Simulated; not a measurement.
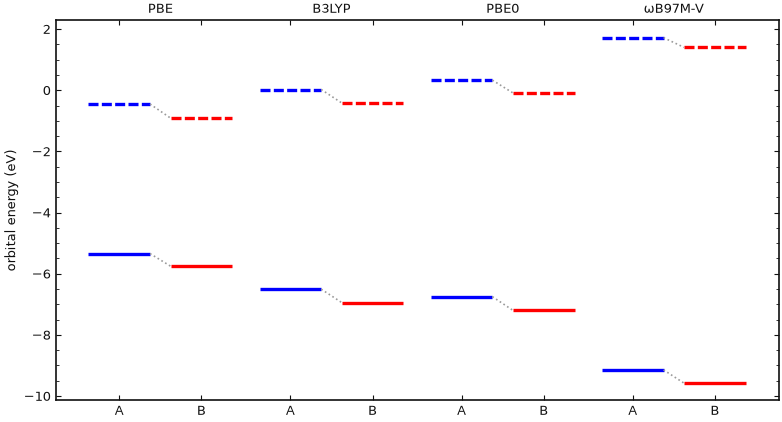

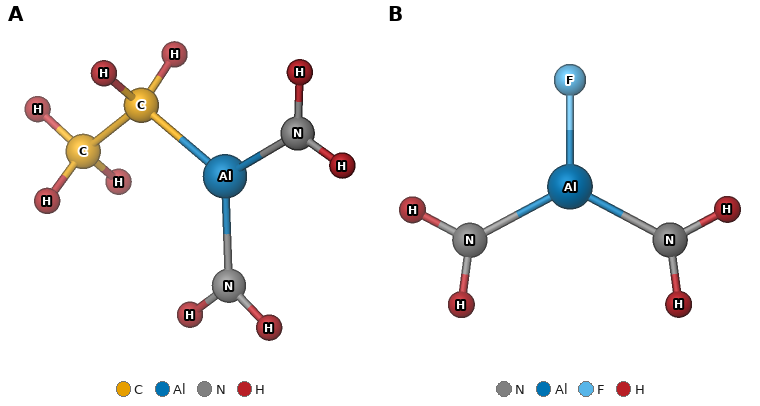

One change: A, C₂H₉AlN₂ (SMILES C[CH2][Al]([NH2])[NH2]), becomes B, AlN₂H₄F (SMILES [NH2][Al]([NH2])[F]). C₂H₅ on Al is replaced by F. HOMO (solid) and LUMO (dashed) computed in def2-TZVPP at PBE0-D4/def2-TZVP geometries, both minima by their frequencies, gas phase. Empty levels above zero depend strongly on the basis.

**What does the change do to HOMO and LUMO?**

PBE: the HOMO falls by 0.41 eV, the LUMO falls by 0.46 eV, and the separation goes from 4.89 to 4.84 eV. B3LYP: the HOMO falls by 0.44 eV, the LUMO falls by 0.44 eV, and the separation goes from 6.53 to 6.53 eV. PBE0: the HOMO falls by 0.45 eV, the LUMO falls by 0.42 eV, and the separation goes from 7.08 to 7.11 eV. ωB97M-V: the HOMO falls by 0.43 eV, the LUMO falls by 0.32 eV, and the separation goes from 10.86 to 10.98 eV.

**Do the functionals agree on the effect?**

They agree on the direction for both levels; the HOMO shift lies between −0.45 and −0.41 eV and the LUMO shift between −0.46 and −0.32 eV, while the separations themselves differ by up to 6.1 eV between functionals.

Note: one conformer of each flexible molecule.
